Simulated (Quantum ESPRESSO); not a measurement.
# The (110) face of zinc-blende SiC (14-atom slab): surface electronic structure, part 2 of 6

How far below the vacuum do the levels of the (110) face of zinc-blende SiC (14-atom slab) lie, and where along the normal do they sit?

Quantum ESPRESSO 7.5; DFT, PBEsol, plane waves, ultrasoft GBRV pseudopotentials, scalar-relativistic.

So far: The starting structure; Relaxing the atoms.

## (3) Self-consistent run

The self-consistent run comes first.

scf.in reads:

```
&control
  calculation = 'scf'
  prefix = 'pes'
  outdir = './tmp'
  pseudo_dir = './pp'
  tprnfor = .true.
/
&system
  ibrav = 0
  nat = 14
  ntyp = 2
  ecutwfc = 40.0
  ecutrho = 200.0
  occupations = 'smearing'
  nbnd = 40
  smearing = 'fd'
  degauss = 0.00147
/
&electrons
  conv_thr = 8.4e-08
  mixing_beta = 0.3
  electron_maxstep = 120
  mixing_mode = 'local-TF'
/
ATOMIC_SPECIES
C 12.0110 c_pbesol_v1.2.uspp.F.UPF
Si 28.0850 si_pbesol_v1.uspp.F.UPF
CELL_PARAMETERS angstrom
 3.082985360 0.000000000 0.000000000
 0.000000000 4.360001050 0.000000000
 0.000000000 0.000000000 23.548955120
ATOMIC_POSITIONS crystal
C 0.500000000 0.239390050 0.695933810
Si 0.000000000 0.044467300 0.685657830
Si 0.500000000 0.495288740 0.632995980
C 0.000000000 0.739785430 0.631385850
Si 0.000000000 0.000000000 0.565459070
C 0.500000000 0.250000000 0.565459070
Si 0.500000000 0.500000000 0.500000000
C 0.000000000 0.750000000 0.500000000
Si 0.000000000 0.000000000 0.434540930
C 0.500000000 0.250000000 0.434540930
Si 0.500000000 0.495288740 0.367004020
C 0.000000000 0.739785430 0.368614150
Si 0.000000000 0.044467300 0.314342170
C 0.500000000 0.239390050 0.304066190
K_POINTS automatic
8 6 1 0 0 0
```

Launch:

```
> OMP_NUM_THREADS=1 mpirun -n 4 pw.x -nk 4 -in scf.in > scf.out
```

The program printed:

```text
[banner, memory and clock lines left out]
Program PWSCF v.7.5 starts

          URL

     Message from routine setup:
     using ibrav=0 with symmetry is DISCOURAGED, use correct ibrav instead

     G-vector sticks info

     bravais-lattice index     =            0
     lattice parameter (alat)  =       5.8260  a.u.
     unit-cell volume          =    2136.1232 (a.u.)^3
     number of atoms/cell      =           14
     number of atomic types    =            2
     number of electrons       =        56.00
     number of Kohn-Sham states=           40
     kinetic-energy cutoff     =      40.0000  Ry
     charge density cutoff     =     200.0000  Ry
     scf convergence threshold =      8.4E-08
     mixing beta               =       0.3000
     number of iterations used =            8  local-TF  mixing
     Exchange-correlation= SLA  PW   PSX  PSC
                           (   1   4  10   8   0   0   0)

     celldm(1)=   5.825998  celldm(2)=   0.000000  celldm(3)=   0.000000
     celldm(4)=   0.000000  celldm(5)=   0.000000  celldm(6)=   0.000000

     crystal axes: (cart. coord. in units of alat)
               a(1) = (   1.000000   0.000000   0.000000 )
               a(2) = (   0.000000   1.414214   0.000000 )
               a(3) = (   0.000000   0.000000   7.638361 )

     reciprocal axes: (cart. coord. in units 2 pi/alat)
               b(1) = (  1.000000  0.000000  0.000000 )
               b(2) = (  0.000000  0.707107  0.000000 )
               b(3) = (  0.000000  0.000000  0.130918 )

     PseudoPot. # 1 for C  read from file:
     ./pp/c_pbesol_v1.2.uspp.F.UPF
     Pseudo is Ultrasoft + core correction, Zval =  4.0
     Generated by new atomic code, or converted to UPF format
     Using radial grid of  721 points,  4 beta functions with:
                l(1) =   0
                l(2) =   0
                l(3) =   1
                l(4) =   1
     Q(r) pseudized with  8 coefficients,  rinner =    1.100   1.100   1.100

     PseudoPot. # 2 for Si read from file:
     ./pp/si_pbesol_v1.uspp.F.UPF
     Pseudo is Ultrasoft + core correction, Zval =  4.0
     Generated by new atomic code, or converted to UPF format
     Using radial grid of  899 points,  6 beta functions with:
                l(1) =   0
                l(2) =   0
                l(3) =   1
                l(4) =   1
                l(5) =   2
                l(6) =   2
     Q(r) pseudized with  8 coefficients,  rinner =    0.900   0.900   0.900
                                                       0.900   0.900

     atomic species   valence    mass     pseudopotential
     C                 4.00    12.01100     C ( 1.00)
     Si                4.00    28.08500     Si( 1.00)

      4 Sym. Ops. (no inversion) found

   Cartesian axes

     site n.     atom                  positions (alat units)
         1        C      tau(   1) = (   0.5000000   0.3385488   5.3157937  )
         2        Si     tau(   2) = (   0.0000000   0.0628863   5.2373020  )
         3        Si     tau(   3) = (   0.5000000   0.7004443   4.8350518  )
         4        C      tau(   4) = (   0.0000000   1.0462149   4.8227530  )
         5        Si     tau(   5) = (   0.0000000   0.0000000   4.3191805  )
         6        C      tau(   6) = (   0.5000000   0.3535535   4.3191805  )
         7        Si     tau(   7) = (   0.5000000   0.7071070   3.8191805  )
         8        C      tau(   8) = (   0.0000000   1.0606605   3.8191805  )
         9        Si     tau(   9) = (   0.0000000   0.0000000   3.3191805  )
        10        C      tau(  10) = (   0.5000000   0.3535535   3.3191805  )
        11        Si     tau(  11) = (   0.5000000   0.7004443   2.8033092  )
        12        C      tau(  12) = (   0.0000000   1.0462149   2.8156079  )
        13        Si     tau(  13) = (   0.0000000   0.0628863   2.4010590  )
        14        C      tau(  14) = (   0.5000000   0.3385488   2.3225673  )

     number of k points=    20  Fermi-Dirac smearing, width (Ry)=  0.0015
                       cart. coord. in units 2pi/alat
        k(    1) = (   0.0000000   0.0000000   0.0000000), wk =   0.0416667
        k(    2) = (   0.0000000   0.1178511   0.0000000), wk =   0.0833333
        k(    3) = (   0.0000000   0.2357022   0.0000000), wk =   0.0833333
        k(    4) = (   0.0000000  -0.3535533   0.0000000), wk =   0.0416667
        k(    5) = (   0.1250000   0.0000000   0.0000000), wk =   0.0833333
        k(    6) = (   0.1250000   0.1178511   0.0000000), wk =   0.1666667
        k(    7) = (   0.1250000   0.2357022   0.0000000), wk =   0.1666667
        k(    8) = (   0.1250000  -0.3535533   0.0000000), wk =   0.0833333
        k(    9) = (   0.2500000   0.0000000   0.0000000), wk =   0.0833333
        k(   10) = (   0.2500000   0.1178511   0.0000000), wk =   0.1666667
        k(   11) = (   0.2500000   0.2357022   0.0000000), wk =   0.1666667
        k(   12) = (   0.2500000  -0.3535533   0.0000000), wk =   0.0833333
        k(   13) = (   0.3750000   0.0000000   0.0000000), wk =   0.0833333
        k(   14) = (   0.3750000   0.1178511   0.0000000), wk =   0.1666667
        k(   15) = (   0.3750000   0.2357022   0.0000000), wk =   0.1666667
        k(   16) = (   0.3750000  -0.3535533   0.0000000), wk =   0.0833333
        k(   17) = (  -0.5000000   0.0000000   0.0000000), wk =   0.0416667
        k(   18) = (  -0.5000000   0.1178511   0.0000000), wk =   0.0833333
        k(   19) = (  -0.5000000   0.2357022   0.0000000), wk =   0.0833333
        k(   20) = (  -0.5000000  -0.3535533   0.0000000), wk =   0.0416667

     Dense  grid:   102043 G-vectors     FFT dimensions: (  27,  40, 216)

     Smooth grid:    73097 G-vectors     FFT dimensions: (  24,  36, 180)

     Initial potential from superposition of free atoms

     starting charge      55.9952, renormalised to      56.0000

     negative rho (up, down):  7.813E-04 0.000E+00
     Starting wfcs are   56 randomized atomic wfcs

     per-process dynamical memory:   119.9 Mb

     Self-consistent Calculation

     iteration #  1     ecut=    40.00 Ry     beta= 0.30
     Davidson diagonalization with overlap
     ethr =  1.00E-02,  avg # of iterations =  3.4

     negative rho (up, down):  6.976E-05 0.000E+00

     total energy              =    -147.50287041 Ry
     estimated scf accuracy    <       3.49538313 Ry

     iteration #  2     ecut=    40.00 Ry     beta= 0.30
     Davidson diagonalization with overlap
     ethr =  6.24E-03,  avg # of iterations =  1.0

     negative rho (up, down):  1.471E-07 0.000E+00

     total energy              =    -146.85109904 Ry
[...]
negative rho (up, down):  1.229E-03 0.000E+00

     total energy              =    -147.12757481 Ry
     estimated scf accuracy    <       0.00019187 Ry

     iteration # 13     ecut=    40.00 Ry     beta= 0.30
     Davidson diagonalization with overlap
     ethr =  3.43E-07,  avg # of iterations =  5.1

     negative rho (up, down):  1.050E-03 0.000E+00

     total energy              =    -147.12760365 Ry
     estimated scf accuracy    <       0.00033154 Ry

     iteration # 14     ecut=    40.00 Ry     beta= 0.30
     Davidson diagonalization with overlap
     ethr =  3.43E-07,  avg # of iterations =  3.6

     negative rho (up, down):  1.178E-03 0.000E+00

     total energy              =    -147.12761550 Ry
     estimated scf accuracy    <       0.00005357 Ry

     iteration # 15     ecut=    40.00 Ry     beta= 0.30
     Davidson diagonalization with overlap
     ethr =  9.57E-08,  avg # of iterations =  2.0

     negative rho (up, down):  1.126E-03 0.000E+00

     total energy              =    -147.12762485 Ry
     estimated scf accuracy    <       0.00000588 Ry

     iteration # 16     ecut=    40.00 Ry     beta= 0.30
     Davidson diagonalization with overlap
     ethr =  1.05E-08,  avg # of iterations =  2.0

     negative rho (up, down):  1.090E-03 0.000E+00

     total energy              =    -147.12762269 Ry
     estimated scf accuracy    <       0.00000696 Ry

     iteration # 17     ecut=    40.00 Ry     beta= 0.30
     Davidson diagonalization with overlap
     ethr =  1.05E-08,  avg # of iterations =  2.0

     negative rho (up, down):  1.072E-03 0.000E+00

     total energy              =    -147.12762378 Ry
     estimated scf accuracy    <       0.00000045 Ry

     iteration # 18     ecut=    40.00 Ry     beta= 0.30
     Davidson diagonalization with overlap
     ethr =  8.07E-10,  avg # of iterations =  2.2

     negative rho (up, down):  1.074E-03 0.000E+00

     total energy              =    -147.12762391 Ry
     estimated scf accuracy    <       0.00000011 Ry

     iteration # 19     ecut=    40.00 Ry     beta= 0.30
     Davidson diagonalization with overlap
     ethr =  1.98E-10,  avg # of iterations =  2.1

     negative rho (up, down):  1.070E-03 0.000E+00

     total energy              =    -147.12762392 Ry
     estimated scf accuracy    <       0.00000009 Ry

     iteration # 20     ecut=    40.00 Ry     beta= 0.30
     Davidson diagonalization with overlap
     ethr =  1.55E-10,  avg # of iterations =  2.0

     negative rho (up, down):  1.065E-03 0.000E+00

     End of self-consistent calculation

          k = 0.0000 0.0000 0.0000 (  9107 PWs)   bands (ev):

   -14.2524 -13.7272 -12.6407 -11.1170  -9.8609  -9.3171  -9.2924  -6.7028
    -6.3142  -5.6166  -4.5320  -4.1545  -3.9816  -2.8261  -2.6426  -2.1569
    -2.1515  -1.8757  -1.5515  -1.2062  -0.3640  -0.3587  -0.3390   0.2296
     0.6700   0.9354   1.0308   1.1706   2.7948   3.5880   4.3386   4.6552
     4.9345   5.9835   6.5851   6.6525   6.7900   7.6333   7.8560   7.9577

          k = 0.0000 0.1179 0.0000 (  9077 PWs)   bands (ev):

   -14.0725 -13.5527 -12.4840 -11.0249 -10.1591 -10.0094  -9.9341  -6.2849
    -6.1385  -5.7791  -5.1491  -3.5756  -3.4905  -3.0789  -2.0765  -2.0156
    -1.8692  -1.7504  -1.5569  -1.1141  -0.4432  -0.3492   0.0105   0.1302
     0.4659   0.6394   0.8582   1.2084   3.0495   3.8075   4.3646   4.5605
     5.1782   6.1897   6.6895   6.8519   6.9731   7.4123   7.4269   7.7362

          k = 0.0000 0.2357 0.0000 (  9102 PWs)   bands (ev):

   -13.5387 -13.0389 -12.0398 -11.4723 -11.1010 -10.7944 -10.5539  -6.6945
    -6.5190  -5.2840  -4.8361  -4.0699  -2.9246  -2.0121  -1.8594  -1.6078
    -1.4139  -1.3967  -0.8713  -0.7735  -0.3791  -0.2932  -0.2118  -0.1433
     0.0222   0.0386   0.9854   1.0774   3.6018   4.0222   4.3960   4.8191
     5.7940   6.6958   6.7546   6.9854   7.1911   7.3215   7.5374   7.6461

          k = 0.0000-0.3536 0.0000 (  9092 PWs)   bands (ev):

   -12.7489 -12.5818 -12.3392 -12.0438 -11.3901 -11.2496 -10.6779  -6.8787
[...]
k = 0.1250 0.0000 0.0000 (  9095 PWs)   bands (ev):

[...]
k = 0.1250 0.1179 0.0000 (  9094 PWs)   bands (ev):

[...]
k = 0.1250 0.2357 0.0000 (  9107 PWs)   bands (ev):

[...]
k = 0.1250-0.3536 0.0000 (  9118 PWs)   bands (ev):

[...]
k = 0.2500 0.0000 0.0000 (  9118 PWs)   bands (ev):

[...]
k = 0.2500 0.1179 0.0000 (  9130 PWs)   bands (ev):

[...]
k = 0.2500 0.2357 0.0000 (  9117 PWs)   bands (ev):

[...]
k = 0.2500-0.3536 0.0000 (  9154 PWs)   bands (ev):

[...]
k = 0.3750 0.0000 0.0000 (  9172 PWs)   bands (ev):

[...]
k = 0.3750 0.1179 0.0000 (  9161 PWs)   bands (ev):

[...]
k = 0.3750 0.2357 0.0000 (  9127 PWs)   bands (ev):

[...]
k = 0.3750-0.3536 0.0000 (  9114 PWs)   bands (ev):

[...]
k =-0.5000 0.0000 0.0000 (  9168 PWs)   bands (ev):

[...]
k =-0.5000 0.1179 0.0000 (  9164 PWs)   bands (ev):

[...]
k =-0.5000 0.2357 0.0000 (  9120 PWs)   bands (ev):

[...]
-3.3684  -2.9687  -2.1379  -2.1061  -1.9934  -1.5977  -1.0504  -0.9027
    -0.8208  -0.6130   1.2640   1.5320   2.7944   2.9497   4.8351   5.1783
     5.5027   5.7951   6.5268   6.7981   7.1974   8.2541   8.3446   8.5917

          k =-0.5000-0.3536 0.0000 (  9132 PWs)   bands (ev):

   -10.7486 -10.5759 -10.3288 -10.1305  -9.5944  -9.3383  -8.8797  -7.6733
    -7.3837  -7.3361  -6.7526  -6.4025  -6.1040  -5.8638  -3.7778  -3.5908
    -3.2686  -3.1603  -2.4339  -1.9137  -1.8349  -1.7499  -1.0346  -0.6093
    -0.5533  -0.3432   1.3250   1.6072   3.0377   3.3088   5.7798   6.1755
     6.2867   6.5740   7.2459   7.5724   7.6126   7.8671   8.1504   8.1912

     the Fermi energy is     1.5862 ev

!    total energy              =    -147.12762393 Ry
     estimated scf accuracy    <          6.2E-09 Ry
     smearing contrib. (-TS)   =      -0.00009459 Ry
     internal energy E=F+TS    =    -147.12752934 Ry

     The total energy is F=E-TS. E is the sum of the following terms:
     one-electron contribution =   -1793.81919803 Ry
     hartree contribution      =     915.54900808 Ry
     xc contribution           =     -55.98631424 Ry
     ewald contribution        =     787.12897485 Ry

     convergence has been achieved in  20 iterations

     negative rho (up, down):  1.065E-03 0.000E+00

     Forces acting on atoms (cartesian axes, Ry/au):

     atom    1 type  1   force =     0.00000000    0.00094265    0.00037815
     atom    2 type  2   force =     0.00000000    0.00052168    0.00033693
     atom    3 type  2   force =     0.00000000   -0.00028799   -0.00059924
     atom    4 type  1   force =     0.00000000   -0.00020589    0.00090460
     atom    5 type  2   force =     0.00000000    0.00345534   -0.00934690
     atom    6 type  1   force =     0.00000000    0.00267644    0.00488205
     atom    7 type  2   force =     0.00000000   -0.00794305    0.00000000
     atom    8 type  1   force =     0.00000000   -0.00626142    0.00000000
     atom    9 type  2   force =     0.00000000    0.00345534    0.00934690
     atom   10 type  1   force =     0.00000000    0.00267644   -0.00488205
     atom   11 type  2   force =     0.00000000   -0.00028799    0.00059924
     atom   12 type  1   force =    -0.00000000   -0.00020589   -0.00090460
     atom   13 type  2   force =     0.00000000    0.00052168   -0.00033693
     atom   14 type  1   force =     0.00000000    0.00094265   -0.00037815

     Total force =     0.019192     Total SCF correction =     0.000073

     XML data file, charge density, pseudopotentials, collected wavefunctions

                                        0.00s GPU  (     504 calls)
```

Wall time 99 s (4 MPI ranks of Arm Neoverse V1, shared host); 6.6 min of CPU time.

## (4) Planar potential and vacuum level

pp.x writes the bare plus Hartree potential and average.x takes its planar mean, whose flat part in the vacuum is the vacuum level.

pp.in reads:

```
&inputpp
  prefix = 'pes'
  outdir = './tmp'
  filplot = 'v.dat'
  plot_num = 11
/
```

average.in reads:

```
1
v.dat
1.0
400
3
3.779
```

Launch:

```
> OMP_NUM_THREADS=1 pp.x -in pp.in > pp.out
> OMP_NUM_THREADS=1 average.x < average.in > average.out
```

The program printed:

```text
[banner, memory and clock lines left out]
Program POST-PROC v.7.5 starts

          URL

     ./tmp/pes.save/

     IMPORTANT: XC functional enforced from input :
     Exchange-correlation= PBESOL
                           (   1   4  10   8   0   0   0)
     Any further DFT definition will be discarded
     Please, verify this is what you really want

     G-vector sticks info

     negative rho (up, down):  1.065E-03 0.000E+00

     Calling punch_plot, plot_num =  11
     Writing data to file  v.dat
     Message from routine chdens:
     namelist plot not found or invalid, exiting
```

Wall time 2 s (1 MPI rank).

This step gave:

```yaml
work_function_upper_face: 5.453 eV
work_function_lower_face: 5.453 eV
```

The planar mean, electrostatic potential oscillates, so the rows of the table below give means over windows of 1.53 Å about each position, cut where the curve ends. Its maxima inside the range that stand out by 2 % of the span (Å: eV): 7.9: -6.55, 9.4: -3.13, 11.0: -3.46, 12.5: -3.46, 14.1: -3.13, 15.6: -6.55. Its minima: 7.3: -11.4, 8.7: -13.0, 10.2: -12.5, 11.8: -12.6, 13.3: -12.5, 14.9: -13.0, 16.2: -11.4.

From the Fermi level. Planar mean, electrostatic potential against z; means over each step:

```
z (Å)  planar mean, electrostatic potential (eV)
 0.77                                       5.45
 2.29                                       5.45
 3.82                                       5.45
 5.35                                       5.15
 6.88                                      -4.69
 8.41                                      -9.29
 9.95                                      -7.78
11.47                                      -7.94
13.00                                      -7.91
14.53                                      -8.06
16.06                                      -8.22
17.59                                       3.71
19.12                                       5.43
20.65                                       5.45
22.18                                       5.45
```

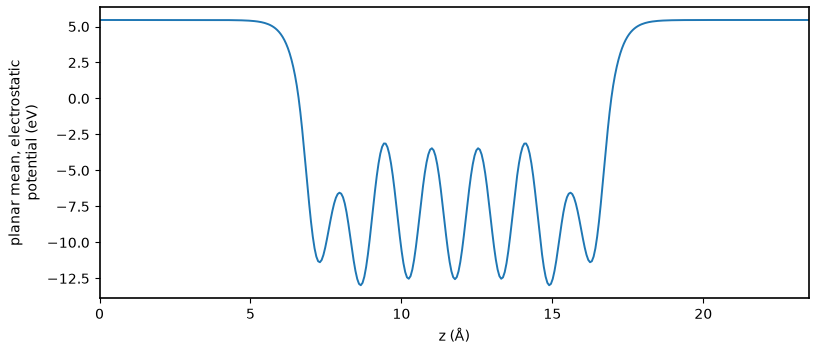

Planar mean, electrostatic potential, plotted against z.

(Part 2 of 6 ends here.)

[Logs are printed without paths, hosts, clocks, repeated set-up lines and the standing remarks that a program may print on its own settings, such as how far it seeks lower states.]

[Hosts, paths, dates, database ids (printed as entryN), source tags and the programs' standing remarks are cut or masked in the printed files.]

[Maps of the electrostatic potential energy from the unnamed code leave out the sawtooth potential of an applied field or a dipole correction, so their vacuum need not be flat; work functions include it.]
